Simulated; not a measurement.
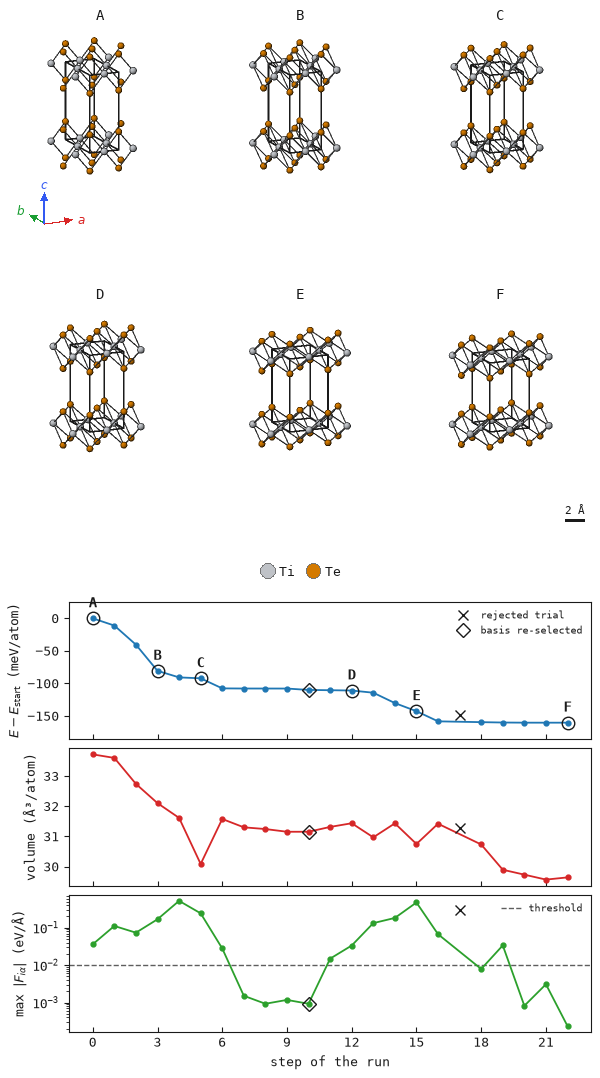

Frames of a relaxation of crystalline TiTe$_{2}$ (a generated structure, set up in Cmmm), marked on the history of the run. Style: ball-and-stick. Shown: the conventional cell (2 times the calculation's cell), slightly off an axis. Lengths and directions refer to the drawn axes.

Level of theory: DFT PBE, scalar-relativistic, plane waves, PAW. Settings: plane-wave cutoff 420 eV; k-point mesh 16 × 16 × 6; occupations gaussian; smearing width 0.1 eV; no spin polarisation; cell and atoms relaxed; force threshold 0.01 eV/Å; at most 80 steps.

What happens along the run?

The run was cut off at its time limit before the relaxation converged, so the last structure is only a point on the way. The energy falls by 160 meV per atom in 20 accepted moves (22 points after the start). The largest force component goes from 0.036 to 0.00023 eV/Å. Pressure: −0.04 GPa at the start and 0.00 GPa at the end. The line search rejected the trial step at point 17 of the run. The SCF was repeated once at an unchanged geometry on a basis and grid sized afresh for the cell, which shifted the energy by 2.1 meV per atom at most. The largest moves relative to the cell, 0.10 Å, are those of Te atoms. Ti stays in place. The drawn cell changes as follows: a 3.459 → 4.725 Å (+36.6 %), b 6.644 → 4.816 Å (−27.5 %), c 8.804 → 7.817 Å (−11.2 %); the volume changes by −12.1 %. Some distances before and after: Te–Te 3.459 → 4.725 Å, Te–Ti 3.907 → 2.960 Å, Te–Te 4.113 → 3.441 Å, Te–Te 3.745 → 3.373 Å. New bonds form: Te–Ti (3.91 → 2.96 Å). Bond angles that change, for instance: Te–Ti–Te 80.1° → 107.9°, Te–Ti–Te 99.9° → 72.1°, Ti–Te–Ti 80.1° → 107.9°. The space group stays Cmmm (No. 65). The run took 9.1 min on 1 thread of Intel(R) Xeon(R) 6975P-C (Granite Rapids), on a shared host, peak memory 0.91 GiB. From step 0 to 3: Te atoms move most (0.11 Å), volume −4.8 %, energy −80.6 meV per atom. From step 3 to 5: Te atoms move most (0.04 Å), volume −6.3 %, energy −11.5 meV per atom. From step 5 to 12: Te atoms move most (0.02 Å), volume +4.5 %, energy −18.8 meV per atom. From step 12 to 15: Te atoms move most (0.13 Å), volume −2.2 %, energy −31.8 meV per atom. From step 15 to 22: Te atoms move most (0.13 Å), volume −3.6 %, energy −17.6 meV per atom.

| step | E − E(0), meV/atom | largest force component, eV/Å | pressure, GPa | volume, Å³/atom | note |
| --- | --- | --- | --- | --- | --- |
| 0 | 0.00 | 0.0361 | -0.04 | 33.721 |  |
| 1 | -11.08 | 0.1115 | 0.24 | 33.604 |  |
| 2 | -40.44 | 0.0737 | -0.11 | 32.742 |  |
| 3 | -80.63 | 0.1684 | 0.54 | 32.105 |  |
| 4 | -90.69 | 0.5229 | -1.85 | 31.616 |  |
| 5 | -92.11 | 0.2428 | 2.68 | 30.088 |  |
| 6 | -107.58 | 0.0279 | -0.06 | 31.580 |  |
| 7 | -107.78 | 0.0015 | 0.02 | 31.303 |  |
| 8 | -107.81 | 0.0009 | 0.00 | 31.246 |  |
| 9 | -107.83 | 0.0012 | -0.01 | 31.156 |  |
| 10 | -109.95 | 0.0009 | 0.15 | 31.156 | same geometry, new basis |
| 11 | -110.39 | 0.0149 | 0.12 | 31.316 |  |
| 12 | -110.86 | 0.0335 | -0.09 | 31.438 |  |
| 13 | -114.24 | 0.1328 | 1.25 | 30.971 |  |
| 14 | -130.14 | 0.1829 | -0.29 | 31.435 |  |
| 15 | -142.64 | 0.4731 | 2.53 | 30.750 |  |
| 16 | -158.20 | 0.0671 | -0.48 | 31.422 |  |
| 17 | -147.86 | 0.2970 | -0.67 | 31.274 | rejected |
| 18 | -159.46 | 0.0079 | -0.07 | 30.734 |  |
| 19 | -160.00 | 0.0337 | 0.25 | 29.897 |  |
| 20 | -160.23 | 0.0008 | 0.01 | 29.734 |  |
| 21 | -160.26 | 0.0031 | 0.03 | 29.571 |  |
| 22 | -160.26 | 0.0002 | 0.00 | 29.643 |  |
